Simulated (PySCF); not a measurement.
## Electronic structure of C5H10OSi2 (SMILES COC1=C[SiH2]C=C[SiH2]1) in real space

```yaml
atoms:
  - { symbol: C, position_ang: [-3.0824, -0.2437, -0.2051] }
  - { symbol: O, position_ang: [-2.0280, 0.6807, -0.1458] }
  - { symbol: C, position_ang: [-0.7579, 0.2223, -0.1105] }
  - { symbol: C, position_ang: [-0.3941, -1.0797, -0.1216] }
  - { symbol: Si, position_ang: [1.3629, -1.6778, -0.0772] }
  - { symbol: C, position_ang: [2.5613, -0.2381, -0.0202] }
  - { symbol: C, position_ang: [2.2058, 1.0599, -0.0059] }
  - { symbol: Si, position_ang: [0.4432, 1.6833, -0.0422] }
  - { symbol: H, position_ang: [-4.0115, 0.3394, -0.2276] }
  - { symbol: H, position_ang: [-3.0216, -0.8672, -1.1141] }
  - { symbol: H, position_ang: [-3.0895, -0.9059, 0.6782] }
  - { symbol: H, position_ang: [-1.1744, -1.8506, -0.1620] }
  - { symbol: H, position_ang: [1.5957, -2.5586, 1.1137] }
  - { symbol: H, position_ang: [1.6659, -2.5237, -1.2774] }
  - { symbol: H, position_ang: [3.6341, -0.4814, 0.0047] }
  - { symbol: H, position_ang: [3.0019, 1.8187, 0.0298] }
  - { symbol: H, position_ang: [0.2164, 2.5560, -1.2348] }
  - { symbol: H, position_ang: [0.1467, 2.5003, 1.1746] }
```

Geometry: PBE0-D3(BJ)/def2-SVP.

Level of theory: PySCF 2.14.0, PBE0/pcSseg-1, SCF density, gas phase, non-relativistic.

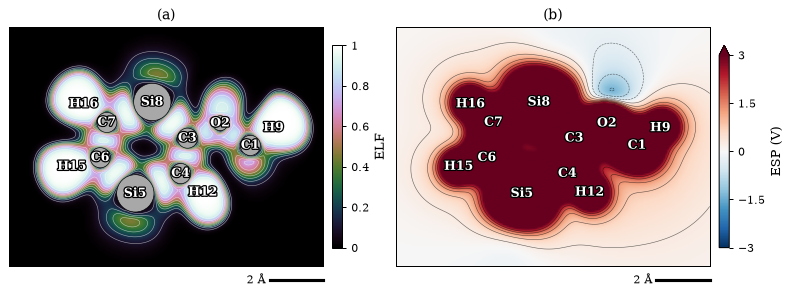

Figure 1. (a) ELF; (b) molecular electrostatic potential on the plane of atoms Si5, C6 and C7. Grey discs cover the atomic cores in the ELF map.

What do the fields say about this system?

The plane passes through C, O, Si and H nuclei.
C–C (1.35 Å): the ELF peaks at about 0.90 between the atoms: localised, covalent bonding.
C–O (1.35 Å): the ELF peaks at about 0.90 between the atoms, as expected for a shared but strongly polarised pair.
C–Si (1.86 Å): the ELF peaks at about 0.95 between the atoms: localised, covalent bonding.
C–H (1.10 Å): the ELF climbs to about 1 towards the hydrogen, as it does in any bond to H; a covalent bond by its length.
C–O (1.40 Å): the ELF peaks at about 0.90 between the atoms (a shared but strongly polarised pair).
The ELF also peaks beside O2, away from the bonds: lone-pair regions.
In this plane, outside the dense part of the molecule, the potential is most negative (−1.4 V) near O2.

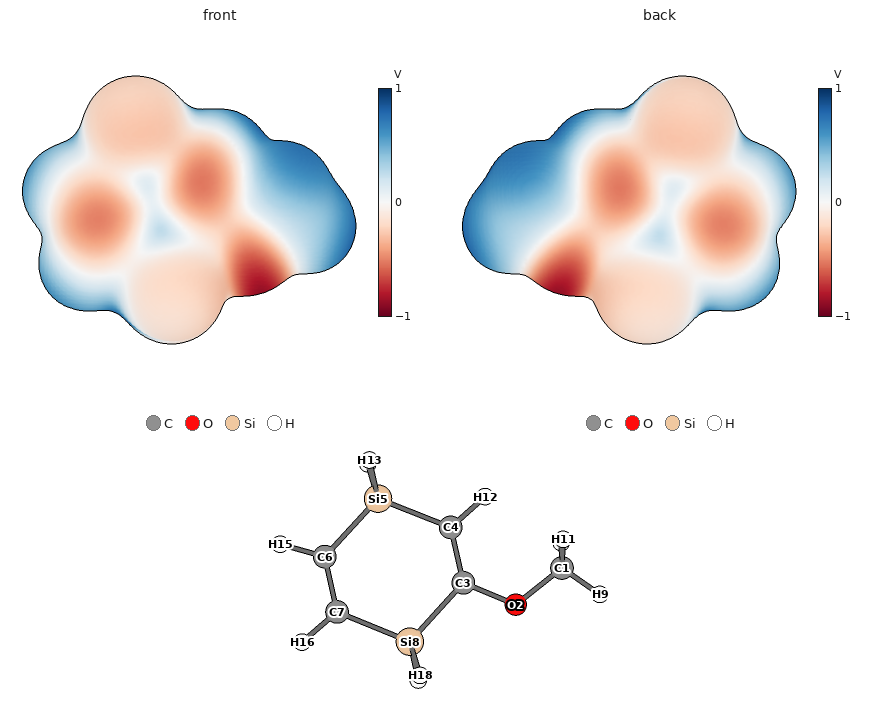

Figure 2. The electrostatic potential painted on the density surface at 0.001 e/bohr³, seen from the front and from behind; the colour scale runs from red (negative) to blue (positive). The bare structure is drawn below in the same view.

Describe the electrostatic potential map.

The most negative region (about −0.8 V) lies over O2, the most positive (about +0.8 V) over C1, Si8, H9 and H12.

The PBE0/pcSseg-1 NMR shielding run behind this (18 atoms in its input) took 37 s (wall time) on one thread of Arm Neoverse V2, with a peak memory of 1.2 GiB. The host was shared, so the time is rough.
